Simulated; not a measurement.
**Run report: SiH$_{5}$F, nudged elastic band**

System: SiH$_{5}$F.
Method: RKS PBE/def2-SVP.

One setting was made poor on purpose. It belongs to a series of runs on one base structure; here: band between the two ends. Figures and captions count atoms from 1; the log counts them from 0 in places.

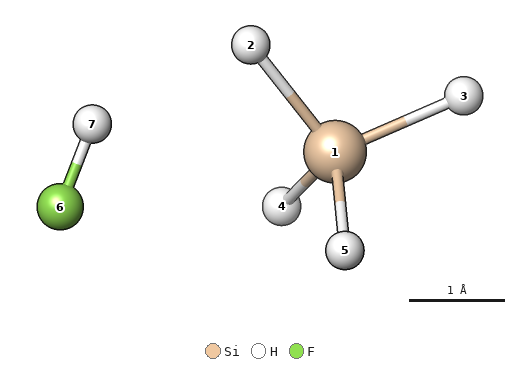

The structure as given in the input (ball-and-stick view, seen at a tilt; atoms are numbered from 1 in the order of the input). Bond lengths as drawn: F–H 0.94 Å and H–Si 1.50 to 1.51 Å.

### The input
```yaml
crystal:
  periodic: [false, false, false]
  atoms:
    - { symbol: Si, position_ang: [0.252052, -0.00042, -0.107093] }
    - { symbol: H, position_ang: [0.201948, -0.00137, 1.404022] }
    - { symbol: H, position_ang: [1.702043, 0.0008, -0.501843] }
    - { symbol: H, position_ang: [-0.416374, 1.235825, -0.626001] }
    - { symbol: H, position_ang: [-0.414987, -1.236713, -0.627588] }
    - { symbol: F, position_ang: [-2.441424, -0.000144, 1.299181] }
    - { symbol: H, position_ang: [-1.648958, 0.002022, 1.79972] }
basis:
  gaussian: { orbitals: def2-SVP }
hamiltonian:
  xc: pbe
neb:
  order_check: false
  images: 7
  f_tol: 0.5
  max_iterations: 60
  final_atoms:
    - { symbol: Si, position_ang: [-0.22799692, -5.479e-05, -0.77112689] }
    - { symbol: H, position_ang: [-0.62568184, 0.00022251, 3.53617878] }
    - { symbol: H, position_ang: [1.1471162, 0.00042888, -0.16923252] }
    - { symbol: H, position_ang: [-0.43706293, 1.23103784, -1.60276861] }
    - { symbol: H, position_ang: [-0.43629713, -1.23143303, -1.60253938] }
    - { symbol: F, position_ang: [-1.33105146, -0.00028433, 0.44800737] }
    - { symbol: H, position_ang: [-0.85472591, 8.293e-05, 2.80187924] }
  initial_path:
    images:
      - { positions_ang: [[0.252052, -0.00042, -0.107093], [0.201948, -0.00137, 1.404022], [1.702043, 0.0008, -0.501843], [-0.416374, 1.235825, -0.626001], [-0.414987, -1.236713, -0.627588], [-2.441424, -0.000144, 1.299181], [-1.648958, 0.002022, 1.79972]] }
      - { positions_ang: [[0.19164452, -0.00029568, -0.07751288], [0.14137748, -0.00103917, 1.50814542], [1.62661093, 0.00067248, -0.48542549], [-0.47816319, 1.22472401, -0.59299791], [-0.47704425, -1.22537949, -0.59422677], [-2.28086441, -0.00015728, 1.11355995], [-1.48926108, 0.00147513, 1.76885568]] }
      - { positions_ang: [[0.13123705, -0.00017135, -0.04793276], [0.08080695, -0.00070835, 1.61226884], [1.55117886, 0.00054495, -0.46900797], [-0.53995238, 1.21362301, -0.55999482], [-0.5391015, -1.21404597, -0.56086555], [-2.12030481, -0.00017056, 0.92793889], [-1.32956416, 0.00092827, 1.73799136]] }
      - { positions_ang: [[0.07082957, -4.703e-05, -0.01835264], [0.02023643, -0.00037752, 1.71639227], [1.47574679, 0.00041743, -0.45259046], [-0.60174158, 1.20252202, -0.52699172], [-0.60115875, -1.20271246, -0.52750432], [-1.95974522, -0.00018384, 0.74231784], [-1.16986724, 0.0003814, 1.70712703]] }
      - { positions_ang: [[0.0104221, 7.729e-05, 0.01122749], [-0.04033409, -4.67e-05, 1.82051569], [1.40031472, 0.0002899, -0.43617294], [-0.66353077, 1.19142103, -0.49398863], [-0.663216, -1.19137895, -0.4941431], [-1.79918563, -0.00019711, 0.55669679], [-1.01017032, -0.00016546, 1.67626271]] }
      - { positions_ang: [[-0.04918266, 4.427e-05, -0.18436111], [-0.18667103, 2.06e-05, 2.24943146], [1.33701509, 0.00032465, -0.36943784], [-0.60691381, 1.20132523, -0.77118363], [-0.60648629, -1.20139247, -0.77124217], [-1.68215209, -0.00021892, 0.52952443], [-0.97130922, -0.00010337, 1.95766684]] }
      - { positions_ang: [[-0.10878741, 1.125e-05, -0.3799497], [-0.33300797, 8.791e-05, 2.67834723], [1.27371546, 0.00035939, -0.30270273], [-0.55029685, 1.21122943, -1.04837862], [-0.54975657, -1.21140599, -1.04834124], [-1.56511854, -0.00024072, 0.50235208], [-0.93244812, -4.127e-05, 2.23907098]] }
      - { positions_ang: [[-0.16839216, -2.177e-05, -0.57553829], [-0.4793449, 0.00015521, 3.10726301], [1.21041583, 0.00039414, -0.23596763], [-0.49367989, 1.22113364, -1.32557362], [-0.49302685, -1.22141951, -1.32544031], [-1.448085, -0.00026253, 0.47517973], [-0.89358702, 2.083e-05, 2.52047511]] }
      - { positions_ang: [[-0.22799692, -5.479e-05, -0.77112689], [-0.62568184, 0.00022251, 3.53617878], [1.1471162, 0.00042888, -0.16923252], [-0.43706293, 1.23103784, -1.60276861], [-0.43629713, -1.23143303, -1.60253938], [-1.33105146, -0.00028433, 0.44800737], [-0.85472591, 8.293e-05, 2.80187924]] }
```

Machine: 1 thread of Intel Xeon (Granite Rapids), 32 GiB of memory available, shared host.

Run as:
```bash
dft run input.yaml --threads 1 --pin off --max-ram 2048MiB --backend cpu --events-out ev --progress --plain --runs-dir out
```

### Log
```
Engine: dft, x86_64-unknown-linux-gnu
Functional definition: PBE
  parameter kappa = 0.804
  parameter beta = 0.06672455060314922
  exchange = pbe_x(kappa = kappa, mu = beta*pi^2/3)
  correlation = pbe_c(beta = beta)
634 factors; their error is unknown
mean field evaluation 1: about -10661.7948 eV, gradient 3.1e1 eV
mean field evaluation 2: about -10659.6419 eV, gradient 5.2e1 eV
mean field evaluation 4: about -10663.5764 eV, gradient 6.2e-1 eV
mean field evaluation 8: about -10663.5332 eV, gradient 9.5e-2 eV
mean field -10663.53317250 eV, -391.8776160871 hartree, gradient 7.9e-5 eV, S^2 0.000000; 0 other end points of the search recorded, 0 dependent functions left out
the calculation of the forces begins
reference -10663.53319947 eV, -391.8776170780 hartree; 14, 14 occupied and 43, 43 virtual orbitals, 634 factors
634 factors; their error is unknown
mean field evaluation 16: about -10659.2833 eV, gradient 5.9e1 eV
mean field -10664.44389287 eV, -391.9110844433 hartree, gradient 3.7e-5 eV, S^2 0.000000; 0 other end points of the search recorded, 0 dependent functions left out
[... from here on the field's lines of each further geometry are left out, up to the last ...]
NEB iter   1: max|band force component| = 5.045e0 eV/Å  barrier→ = 2.5616 eV  barrier← = 3.4723 eV  Δτ_max = 0.2000 Å  (201 SCF iters)
NEB iter   2: max|band force component| = 2.822e0 eV/Å  barrier→ = 1.6123 eV  barrier← = 2.5231 eV  Δτ_max = 0.2000 Å  (204 SCF iters)
NEB iter   3: max|band force component| = 2.835e0 eV/Å  barrier→ = 1.2412 eV  barrier← = 2.1520 eV  Δτ_max = 0.1043 Å  (191 SCF iters)
NEB iter   4: max|band force component| = 1.468e0 eV/Å  barrier→ = 1.2708 eV  barrier← = 2.1815 eV  Δτ_max = 0.1011 Å  (178 SCF iters)
NEB iter   5: max|band force component| = 1.364e0 eV/Å  barrier→ = 1.0885 eV  barrier← = 1.9992 eV  Δτ_max = 0.1012 Å  (184 SCF iters)
NEB iter   6: max|band force component| = 1.009e0 eV/Å  barrier→ = 0.8567 eV  barrier← = 1.7674 eV  Δτ_max = 0.1001 Å  (182 SCF iters)
NEB iter   7: max|band force component| = 9.734e-1 eV/Å  barrier→ = 0.9091 eV  barrier← = 1.8199 eV  CI = image 2  Δτ_max = 0.2000 Å  (172 SCF iters)
NEB iter   8: max|band force component| = 1.218e0 eV/Å  barrier→ = 1.1656 eV  barrier← = 2.0764 eV  CI = image 2  Δτ_max = 0.0557 Å  (180 SCF iters)
the calculation of the forces begins
reference -10664.44163330 eV, -391.9110014056 hartree; 14, 14 occupied and 43, 43 virtual orbitals, 634 factors
634 factors; their error is unknown
mean field evaluation 640: about -10662.4210 eV, gradient 1.6e-2 eV
mean field -10662.42098224 eV, -391.8367438486 hartree, gradient 2.6e-5 eV, S^2 0.000000; 1 other end points of the search recorded, 0 dependent functions left out
the calculation of the forces begins
reference -10662.42101049 eV, -391.8367448870 hartree; 14, 14 occupied and 43, 43 virtual orbitals, 634 factors
NEB iter   9: max|band force component| = 4.156e-1 eV/Å  barrier→ = 1.1122 eV  barrier← = 2.0229 eV  CI = image 2  Δτ_max = 0.0000 Å  (331 SCF iters)
```

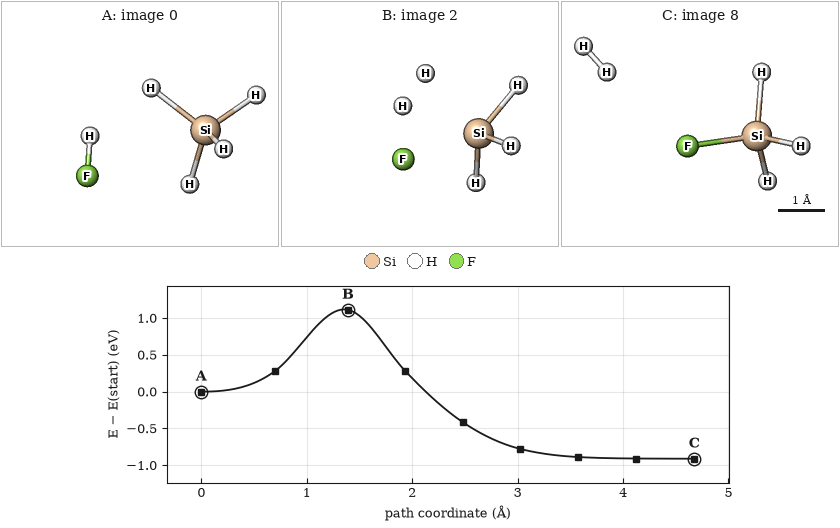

Images of the last band (counted from 0; ball-and-stick, seen at a tilt) above the energy along the path; the line is a cubic interpolation that uses the forces. The highest image is number 2, 1.112 eV above the start and 2.023 eV above the end (the climbing image); the end lies 0.911 eV below the start. The path is 4.68 Å long. The band converged in 9 iterations.

```
Total energy: -10662.42101049 eV, -391.8367448870 hartree
Atom 0 at    -0.224238     0.000107    -0.045846 Å, force     0.088236     0.000173    -0.134187 eV/Å
Atom 1 at     0.064908    -0.000575     1.692849 Å, force    -0.041837     0.000160     0.033309 eV/Å
Atom 2 at     1.300598     0.000454    -0.057131 Å, force    -0.103778     0.000136     0.058871 eV/Å
Atom 3 at    -0.563092     1.287664    -0.729639 Å, force    -0.005395     0.019125    -0.053161 eV/Å
Atom 4 at    -0.562573    -1.287693    -0.729390 Å, force    -0.005654    -0.019277    -0.052955 eV/Å
Atom 5 at    -1.884422     0.000258     0.880078 Å, force    -0.267966     0.000334    -0.218460 eV/Å
Atom 6 at    -0.896880    -0.000214     1.629477 Å, force     0.336394    -0.000651     0.366582 eV/Å
Dipole moment:     0.151752    -0.000063     0.069814 e Å
this run last wrote the band of iteration 9 to [file]
```

### The last band as extended XYZ (Å, eV, eV/Å)
```
7
Properties=species:S:1:pos:R:3:forces:R:3 image=0 energy=-10663.53317
Si    0.2521   -0.0004   -0.1071    0.0005   0.0007   0.0015
H     0.2019   -0.0014    1.4040    0.0003   0.0001  -0.0008
H     1.7020    0.0008   -0.5018    0.0001  -0.0003  -0.0005
H    -0.4164    1.2358   -0.6260    0.0000  -0.0002  -0.0001
H    -0.4150   -1.2367   -0.6276   -0.0001  -0.0001   0.0000
F    -2.4414   -0.0001    1.2992   -0.0002   0.0001   0.0007
H    -1.6490    0.0020    1.7997   -0.0006  -0.0003  -0.0008
7
Properties=species:S:1:pos:R:3:forces:R:3 image=1 energy=-10663.25653
Si    0.0497    0.0000   -0.0494    0.4246  -0.0003   0.1316
H     0.1157   -0.0004    1.5051    0.0154   0.0006  -0.3714
H     1.5208    0.0004   -0.2644    0.3737   0.0000  -0.3347
H    -0.5261    1.2551   -0.6388    0.0350  -0.0705   0.1251
H    -0.5257   -1.2552   -0.6389    0.0349   0.0704   0.1246
F    -2.1147    0.0001    1.1130   -0.1761   0.0001   0.4639
H    -1.2854    0.0001    1.6138   -0.7075  -0.0001  -0.1390
7
Properties=species:S:1:pos:R:3:forces:R:3 image=2 energy=-10662.42098
Si   -0.2242    0.0001   -0.0458    0.0882   0.0002  -0.1342
H     0.0649   -0.0006    1.6928   -0.0418   0.0002   0.0333
H     1.3006    0.0005   -0.0571   -0.1038   0.0001   0.0589
H    -0.5631    1.2877   -0.7296   -0.0054   0.0191  -0.0532
H    -0.5626   -1.2877   -0.7294   -0.0057  -0.0193  -0.0530
F    -1.8844    0.0003    0.8801   -0.2680   0.0003  -0.2185
H    -0.8969   -0.0002    1.6295    0.3364  -0.0007   0.3666
7
Properties=species:S:1:pos:R:3:forces:R:3 image=3 energy=-10663.25303
Si   -0.3842    0.0002   -0.1633   -0.1264   0.0002  -0.5443
H     0.1122   -0.0005    1.8915    0.1700  -0.0002   0.5225
H     1.1444    0.0005    0.0767   -0.6106   0.0002   0.4121
H    -0.5562    1.3033   -0.8613   -0.0238   0.0781  -0.3793
H    -0.5557   -1.3033   -0.8608   -0.0239  -0.0782  -0.3788
F    -1.8513    0.0002    0.6983    0.0610   0.0005  -0.4217
H    -0.6750   -0.0003    1.8593    0.5538  -0.0006   0.7896
7
Properties=species:S:1:pos:R:3:forces:R:3 image=4 energy=-10663.94636
Si   -0.4261    0.0002   -0.3300   -0.1711   0.0001  -0.2895
H     0.1638   -0.0005    2.1436    0.1660  -0.0002   0.4413
H     0.9849    0.0006    0.2051   -0.2450   0.0002   0.2359
H    -0.5537    1.2928   -1.0613   -0.0145  -0.0132  -0.3759
H    -0.5532   -1.2929   -1.0607   -0.0146   0.0131  -0.3756
F    -1.7788    0.0002    0.6309    0.1658   0.0003  -0.0955
H    -0.6026   -0.0004    2.1128    0.1134  -0.0003   0.4592
7
Properties=species:S:1:pos:R:3:forces:R:3 image=5 energy=-10664.31110
Si   -0.4047    0.0001   -0.4655   -0.0548   0.0000  -0.1017
H     0.0935   -0.0003    2.5090    0.0210  -0.0001   0.2303
H     0.8765    0.0005    0.3130   -0.0511   0.0001   0.0357
H    -0.4730    1.2554   -1.2771   -0.0001  -0.0217  -0.1511
H    -0.4725   -1.2556   -1.2765   -0.0002   0.0216  -0.1510
F    -1.7328    0.0001    0.5082    0.0460   0.0000  -0.0282
H    -0.6527   -0.0003    2.3293    0.0392   0.0000   0.1661
7
Properties=species:S:1:pos:R:3:forces:R:3 image=6 energy=-10664.42142
Si   -0.3626    0.0000   -0.5884    0.0001   0.0000  -0.0231
H    -0.0783    0.0001    2.9500   -0.0075   0.0000   0.0690
H     0.8739    0.0004    0.2591    0.0135   0.0000  -0.0113
H    -0.4134    1.2351   -1.4371   -0.0031  -0.0020  -0.0260
H    -0.4129   -1.2353   -1.4368   -0.0031   0.0020  -0.0260
F    -1.6764   -0.0002    0.4006   -0.0095   0.0000  -0.0078
H    -0.6960    0.0000    2.4930    0.0095   0.0000   0.0252
7
Properties=species:S:1:pos:R:3:forces:R:3 image=7 energy=-10664.44160
Si   -0.2976    0.0000   -0.6913   -0.0052   0.0000  -0.0022
H    -0.3532    0.0002    3.3024   -0.0043   0.0000   0.0080
H     0.9911    0.0003    0.0765    0.0084   0.0000  -0.0001
H    -0.4037    1.2315   -1.5409   -0.0012   0.0021  -0.0043
H    -0.4031   -1.2317   -1.5407   -0.0012  -0.0021  -0.0043
F    -1.5404   -0.0003    0.3853    0.0019   0.0000   0.0003
H    -0.7587    0.0001    2.6491    0.0017   0.0000   0.0026
7
Properties=species:S:1:pos:R:3:forces:R:3 image=8 energy=-10664.44389
Si   -0.2280   -0.0001   -0.7711    0.0021   0.0000   0.0081
H    -0.6257    0.0002    3.5362   -0.0021   0.0000  -0.0041
H     1.1471    0.0004   -0.1692   -0.0074   0.0000  -0.0038
H    -0.4371    1.2310   -1.6028   -0.0002  -0.0018   0.0015
H    -0.4363   -1.2314   -1.6025   -0.0002   0.0018   0.0016
F    -1.3311   -0.0003    0.4480    0.0056   0.0000  -0.0076
H    -0.8547    0.0001    2.8019    0.0021   0.0000   0.0042
```

### Summary

| quantity | value |
| --- | --- |
| outcome | converged |
| barrier, forward | 1.112 eV |
| barrier, backward | 2.023 eV |
| wall time | 39 s |
| peak memory | 0.12 GiB |

### Notes

A deliberately poor setting: loose force. The order of the saddle point was not checked.
